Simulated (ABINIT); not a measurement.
**Single-point calculation, with input and output: PtTe (part 1 of 2)**

PtTe (2 atoms in the cell), computed with Kohn-Sham DFT of a periodic cell, PBE, PseudoDojo NC SR PBE v0.4.1 standard, no spin polarisation (ABINIT 10.8.3).

The structure was built on a prototype by a generator; it need not be a known phase.

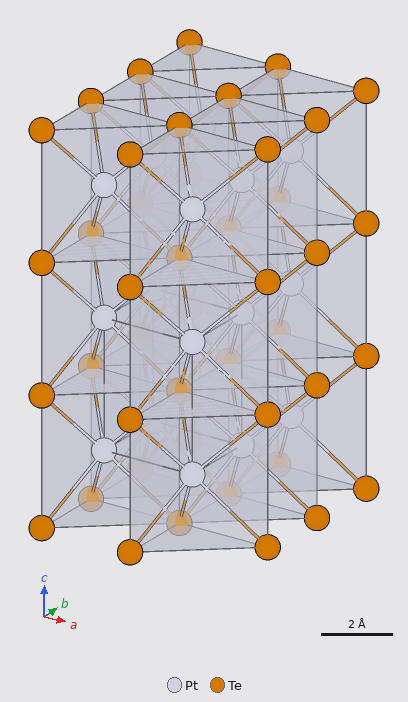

*The structure (polyhedral view of the cell of the calculation, repeated 1 × 2 × 2, seen slightly off an axis; polyhedra are completed across the faces of the cell).*

### Input file
```
# Pseudopotentials
pp_dirpath "./"
pseudos "Pt.upf, Te.upf"

# Structure
acell 3.95487585 3.9548758569 3.85976289 Angstrom
rprim
     1.0000000000     0.0000000000     0.0000000000
    -0.5000000004     0.8660254036     0.0000000000
     0.0000000000     0.0000000000     1.0000000000
ntypat 2
znucl 78 52
natom 2
typat 1 2
xred
     0.0000000000     0.0000000000     0.0000000000
     0.6666666667     0.3333333333     0.5000000000

# Plane-wave basis
ecut 35.0

# k points
kptopt 1
ngkpt 6 6 5
nshiftk 1
shiftk 0.0 0.0 0.0

# Exchange and correlation
ixc 11

# Bands and occupations
nband 21
occopt 3
tsmear 0.00183747

# SCF cycle
nstep 100
tolvrs 1.0e-10

# Output
iomode 3
prtwf 0
prteig 0
prtebands 0
prtvol 2
prtden 1
prtvha 1
prtvclmb 1
prtpot 1
prtelf 1
```

Machine: 4 threads of Arm Neoverse V2, 24 GiB of memory available, shared host.

Launch command:
```bash
mpirun --bind-to none -np 4 abinit run.abi > log 2>&1
```

### What the program printed
```
.Version 10.8.3 of ABINIT
 Symmetries : space group P-6 m 2 (#187); Bravais hP (primitive hexag.)
================================================================================
 Values of the parameters that define the memory need of the present run
     intxc =       0    ionmov =       0      iscf =       7    lmnmax =       8
     lnmax =       8     mgfft =      40  mpssoang =       4    mqgrid =    3001
     natom =       2  nloc_mem =       1    nspden =       1   nspinor =       1
    nsppol =       1      nsym =      12    n1xccc =    2501    ntypat =       2
    occopt =       3   xclevel =       2
       mpw =        3510          nfft =       64000          nkpt =          21
================================================================================
================================================================================

--------------------------------------------------------------------------------
------------- Echo of variables that govern the present computation ------------
--------------------------------------------------------------------------------
 -outvars: echo values of preprocessed input variables --------
            acell      7.4736322185E+00  7.4736322315E+00  7.2938947730E+00 Bohr
              amu      1.95080000E+02  1.27600000E+02
             ecut      3.50000000E+01 Hartree
              ixc          11
         kptrlatt        6    0    0      0    6    0      0    0    5
          kptrlen      3.64694739E+01
            natom           2
            nband          21
            ngfft          40      40      40
             nkpt          21
            nstep         100
             nsym          12
           ntypat           2
           occopt           3
        prtebands           0
           prteig           0
           prtelf           1
           prtpot           1
         prtvclmb           1
           prtvha           1
           prtvol           2
            prtwf           0
            rprim      1.0000000000E+00  0.0000000000E+00  0.0000000000E+00
                      -5.0000000040E-01  8.6602540360E-01  0.0000000000E+00
                       0.0000000000E+00  0.0000000000E+00  1.0000000000E+00
          spgroup         187
           tolvrs      1.00000000E-10
           tsmear      1.83747000E-03 Hartree
            typat      1  2
           xangst      0.0000000000E+00  0.0000000000E+00  0.0000000000E+00
                       1.9774379233E+00  1.1416743201E+00  1.9298814450E+00
            xcart      0.0000000000E+00  0.0000000000E+00  0.0000000000E+00
                       3.7368161061E+00  2.1574517899E+00  3.6469473865E+00
             xred      0.0000000000E+00  0.0000000000E+00  0.0000000000E+00
                       6.6666666667E-01  3.3333333333E-01  5.0000000000E-01
            znucl       78.00000   52.00000

================================================================================

 chkinp: Checking input parameters for consistency.

================================================================================
== DATASET  1 ==================================================================

--- !DatasetInfo
iteration_state: {dtset: 1, }
dimensions: {natom: 2, nkpt: 21, mband: 21, nsppol: 1, nspinor: 1, nspden: 1, mpw: 3510, }
cutoff_energies: {ecut:  35.0, pawecutdg:  -1.0, }
electrons: {nelect:   3.40000000E+01, charge:   0.00000000E+00, occopt:   3.00000000E+00, tsmear:   1.83747000E-03, }
meta: {optdriver: 0, ionmov: 0, optcell: 0, iscf: 7, paral_kgb: 0, }
...

 Exchange-correlation functional for the present dataset will be:
  GGA: Perdew-Burke-Ernzerhof functional - ixc=11
  J.P.Perdew, K.Burke, M.Ernzerhof, PRL 77, 3865 (1996)

 Real(R)+Recip(G) space primitive vectors, cartesian coordinates (Bohr,Bohr^-1):
 R(1)=  7.4736322  0.0000000  0.0000000  G(1)=  0.1338037  0.0772516  0.0000000
 R(2)= -3.7368161  6.4723554  0.0000000  G(2)=  0.0000000  0.1545033  0.0000000
 R(3)=  0.0000000  0.0000000  7.2938948  G(3)=  0.0000000  0.0000000  0.1371010
 Unit cell volume ucvol=  3.5282030E+02 bohr^3
 Angles (23,13,12)=  9.00000000E+01  9.00000000E+01  1.20000000E+02 degrees

 getcut: wavevector=  0.0000  0.0000  0.0000  ngfft=  40  40  40
         ecut(hartree)=     35.000   => boxcut(ratio)=   2.00969

--- Pseudopotential description ------------------------------------------------
- pspini: atom type   1  psp file is ./Pt.upf
12 -101130 3 -1 1374                          pspcod,pspxc,lmax,lloc,mmax
     nproj     2     2     2     2

- pspini: atom type   2  psp file is ./Te.upf
12 -101130 2 -1 1294                          pspcod,pspxc,lmax,lloc,mmax
     nproj     2     2     2     0

   2.15104650E+03                                ecore*ucvol(ha*bohr**3)
--------------------------------------------------------------------------------

================================================================================

--- !BeginCycle
iteration_state: {dtset: 1, }
solver: {iscf: 7, nstep: 100, nline: 4, wfoptalg: 0, }
tolerances: {tolvrs: 1.00E-10, }
...

     iter   Etot(hartree)      deltaE(h)  residm     vres2
 ETOT  1  -235.26830251026    -2.353E+02 1.772E-01 6.594E+01
 ETOT  2  -235.35302777361    -8.473E-02 2.639E-02 3.860E+02
 ETOT  3  -235.42669835992    -7.367E-02 2.423E-03 1.741E+01
 ETOT  4  -235.42998507661    -3.287E-03 1.940E-03 2.968E-01
 ETOT  5  -235.43003930582    -5.423E-05 1.075E-03 3.068E-03
 ETOT  6  -235.43003962436    -3.185E-07 4.294E-03 9.044E-05
 ETOT  7  -235.43003963972    -1.536E-08 4.637E-04 6.785E-06
 ETOT  8  -235.43003964078    -1.056E-09 8.155E-04 5.753E-07
 ETOT  9  -235.43003964086    -7.822E-11 1.658E-04 1.193E-08
 ETOT 10  -235.43003964086    -3.297E-12 1.192E-04 3.479E-11

 At SCF step   10       vres2   =  3.48E-11 < tolvrs=  1.00E-10 =>converged.

 Compute ELF
--------------------------------------------------------------------------------

 Compute kinetic energy density

 Compute gradient of the electron density
 Electron Localization Function (ELF) [min:0;max:1]
)     Maximum=    8.0739E-01  at reduced coord.    0.0000    0.0000    0.8750
)     Minimum=    1.2007E-07  at reduced coord.    0.6500    0.3250    0.5000
   Integrated=    1.0319E+02

--------------------------------------------------------------------------------
 End of ELF section

 Cartesian components of stress tensor (hartree/bohr^3)
  sigma(1 1)=  3.58010291E-04  sigma(3 2)=  0.00000000E+00
  sigma(2 2)=  3.58010237E-04  sigma(3 1)=  0.00000000E+00
  sigma(3 3)=  5.31151428E-04  sigma(2 1)=  2.59132239E-11

--- !ResultsGS
iteration_state: {dtset: 1, }
comment   : Summary of ground state results
lattice_vectors:
- [  7.4736322,   0.0000000,   0.0000000, ]
- [ -3.7368161,   6.4723554,   0.0000000, ]
- [  0.0000000,   0.0000000,   7.2938948, ]
lattice_lengths: [   7.47363,    7.47363,    7.29389, ]
lattice_angles: [ 90.000,  90.000, 120.000, ] # degrees, (23, 13, 12)
lattice_volume:   3.5282030E+02
convergence: {deltae: -3.297E-12, res2:  3.479E-11, residm:  1.192E-04, diffor: null, }
etotal    :  -2.35430040E+02
entropy   :   0.00000000E+00
fermie    :   2.70484639E-01
cartesian_stress_tensor: # hartree/bohr^3
- [  3.58010291E-04,   2.59132239E-11,   0.00000000E+00, ]
- [  2.59132239E-11,   3.58010237E-04,   0.00000000E+00, ]
- [  0.00000000E+00,   0.00000000E+00,   5.31151428E-04, ]
pressure_GPa:  -1.2231E+01
xred      :
- [  0.0000E+00,   0.0000E+00,   0.0000E+00, Pt]
- [  6.6667E-01,   3.3333E-01,   5.0000E-01, Te]
cartesian_forces: # hartree/bohr
- [  9.22332217E-27,  -5.32508751E-27,  -0.00000000E+00, ]
- [ -9.22332217E-27,   5.32508751E-27,  -0.00000000E+00, ]
force_length_stats: {min:   1.06501751E-26, max:   1.06501751E-26, mean:   1.06501751E-26, }
...

 Integrated electronic density in atomic spheres:
 ------------------------------------------------
 Atom  Sphere_radius  Integrated_density
    1        2.00000         14.51913330
    2        2.00000         11.83486200
================================================================================

 ----iterations are completed or convergence reached----

 Mean square residual over all n,k,spin=   88.857E-08; max=  11.920E-05
   0.0000  0.0000  0.0000    1  1.19199E-04 kpt; spin; max resid(k); each band:
  1.02E-14 5.59E-16 9.97E-17 1.14E-16 6.93E-15 1.48E-15 2.46E-15 3.54E-16
  3.38E-16 1.39E-14 9.68E-15 8.02E-15 1.15E-14 8.83E-16 9.69E-16 5.09E-16
  1.81E-14 8.14E-15 8.24E-15 1.19E-04 1.79E-14
   0.1667  0.0000  0.0000    1  8.68536E-05 kpt; spin; max resid(k); each band:
  1.13E-14 5.18E-16 1.22E-16 1.17E-16 7.21E-15 3.13E-15 3.81E-16 3.88E-16
  3.92E-16 1.40E-14 1.70E-14 8.19E-15 1.58E-14 1.08E-14 9.81E-16 1.10E-14
  1.09E-14 8.28E-15 1.80E-14 1.27E-10 8.69E-05
   0.3333  0.0000  0.0000    1  2.69143E-05 kpt; spin; max resid(k); each band:
  1.09E-14 8.20E-16 8.90E-17 1.17E-16 5.32E-15 2.99E-15 2.08E-16 2.12E-15
  4.80E-16 1.39E-14 1.42E-14 1.22E-14 1.61E-14 8.64E-15 1.59E-15 1.15E-14
  8.78E-15 1.19E-14 1.60E-14 8.65E-13 2.69E-05
   0.5000  0.0000  0.0000    1  8.54482E-08 kpt; spin; max resid(k); each band:
  9.96E-15 1.14E-15 9.31E-17 1.17E-16 4.15E-15 2.95E-15 1.38E-16 3.62E-15
  5.33E-16 1.37E-14 1.09E-14 1.36E-14 1.32E-14 8.68E-15 1.90E-15 1.15E-14
  8.78E-15 1.27E-14 1.46E-14 1.81E-12 8.54E-08
   0.1667  0.1667  0.0000    1  3.35933E-08 kpt; spin; max resid(k); each band:
  1.12E-14 4.33E-16 8.68E-17 1.17E-16 7.21E-15 2.38E-15 8.69E-16 4.67E-16
  4.17E-16 1.39E-14 1.54E-14 1.16E-14 1.69E-14 1.55E-14 1.76E-15 9.88E-15
  1.15E-14 1.19E-14 1.91E-14 1.61E-13 3.36E-08
   0.3333  0.1667  0.0000    1  1.05680E-05 kpt; spin; max resid(k); each band:
  1.03E-14 1.19E-15 9.05E-17 1.14E-16 3.78E-15 2.41E-15 4.97E-16 1.78E-15
  2.17E-15 1.39E-14 1.36E-14 1.30E-14 1.45E-14 2.87E-15 1.42E-14 1.19E-14
  1.04E-14 1.29E-14 2.29E-14 1.62E-11 1.06E-05
   0.3333  0.3333  0.0000    1  1.05203E-06 kpt; spin; max resid(k); each band:
  1.03E-14 1.31E-15 8.25E-17 1.26E-16 3.25E-15 8.86E-16 2.89E-16 6.66E-16
  3.49E-15 1.60E-14 1.74E-14 1.06E-15 1.32E-14 3.82E-15 2.72E-15 1.63E-14
  3.19E-15 1.42E-14 3.16E-11 9.16E-12 1.05E-06
   0.0000  0.0000  0.2000    1  5.84004E-05 kpt; spin; max resid(k); each band:
  9.54E-15 5.17E-16 1.17E-16 1.20E-16 2.76E-15 3.23E-15 3.51E-15 7.35E-16
  7.42E-16 9.64E-15 1.25E-14 1.09E-14 1.09E-14 3.55E-15 3.46E-15 2.05E-14
  1.18E-14 1.18E-14 8.91E-15 1.12E-13 5.84E-05
   0.1667  0.0000  0.2000    1  3.21807E-05 kpt; spin; max resid(k); each band:
  9.97E-15 4.71E-16 1.21E-16 1.16E-16 3.72E-15 2.97E-15 2.82E-15 8.77E-16
  1.10E-15 9.44E-15 1.14E-14 1.77E-14 1.38E-14 1.09E-14 3.22E-15 1.29E-14
  1.39E-14 1.37E-14 1.10E-14 3.70E-12 3.22E-05
   0.3333  0.0000  0.2000    1  6.72377E-07 kpt; spin; max resid(k); each band:
  1.12E-14 7.20E-16 9.02E-17 1.19E-16 5.28E-15 2.99E-15 2.26E-16 1.81E-15
  5.12E-16 1.23E-14 1.26E-14 1.29E-14 1.61E-14 1.51E-14 2.48E-15 1.35E-14
  1.46E-14 1.48E-14 1.01E-14 3.29E-14 6.72E-07
   0.5000  0.0000  0.2000    1  3.73237E-08 kpt; spin; max resid(k); each band:
  1.12E-14 7.04E-16 1.29E-16 1.19E-16 5.36E-15 2.99E-15 1.55E-16 1.78E-15
  5.72E-16 1.18E-14 1.05E-14 1.20E-14 1.66E-14 1.33E-14 1.46E-15 1.43E-14
  1.17E-14 1.58E-14 1.15E-14 1.58E-14 3.73E-08
   0.1667  0.1667  0.2000    1  5.70592E-08 kpt; spin; max resid(k); each band:
  1.07E-14 6.58E-16 8.68E-17 1.18E-16 1.82E-15 3.22E-15 1.66E-15 1.95E-15
  8.15E-16 1.06E-14 1.35E-14 1.16E-14 1.99E-14 1.30E-14 3.65E-15 9.59E-15
  1.96E-14 1.48E-14 1.20E-14 2.05E-11 5.71E-08
   0.3333  0.1667  0.2000    1  2.69989E-10 kpt; spin; max resid(k); each band:
  1.09E-14 7.56E-16 1.27E-16 1.19E-16 3.57E-15 2.45E-15 1.08E-15 1.69E-15
  1.76E-15 9.61E-15 1.21E-14 1.09E-14 1.81E-14 1.16E-14 3.96E-15 1.30E-14
  1.64E-14 1.15E-14 1.18E-14 4.68E-13 2.70E-10
   0.3333  0.3333  0.2000    1  8.14864E-07 kpt; spin; max resid(k); each band:
  1.11E-14 9.13E-16 9.93E-17 1.30E-16 2.05E-15 1.97E-15 2.62E-16 1.61E-15
  2.28E-15 7.72E-15 1.64E-14 1.43E-14 7.01E-15 5.17E-15 1.68E-14 5.19E-15
  1.03E-14 9.75E-15 1.01E-14 8.21E-13 8.15E-07
   0.0000  0.0000  0.4000    1  4.13156E-11 kpt; spin; max resid(k); each band:
  1.08E-14 6.55E-16 1.19E-16 1.17E-16 1.64E-15 9.43E-16 4.83E-15 7.78E-16
  1.51E-15 7.54E-15 3.51E-15 1.38E-14 1.40E-14 1.98E-15 1.91E-15 1.39E-14
  1.31E-14 1.33E-14 8.66E-15 9.83E-13 4.13E-11
   0.1667  0.0000  0.4000    1  5.49641E-05 kpt; spin; max resid(k); each band:
  1.10E-14 6.79E-16 1.20E-16 1.10E-16 2.11E-15 5.79E-16 3.78E-15 1.50E-15
  1.23E-15 7.55E-15 3.71E-15 1.75E-14 1.65E-14 4.16E-15 1.81E-15 1.34E-14
  1.95E-14 1.67E-14 1.68E-14 5.29E-11 5.50E-05
   0.3333  0.0000  0.4000    1  4.09738E-09 kpt; spin; max resid(k); each band:
  1.12E-14 6.18E-16 1.14E-16 9.23E-17 3.36E-15 2.80E-16 2.05E-15 1.60E-15
```

Cost: the PBE single point behind this (2 atoms in its input) took 14 s on 4 MPI ranks of Arm Neoverse V2. The machine was shared with other jobs.
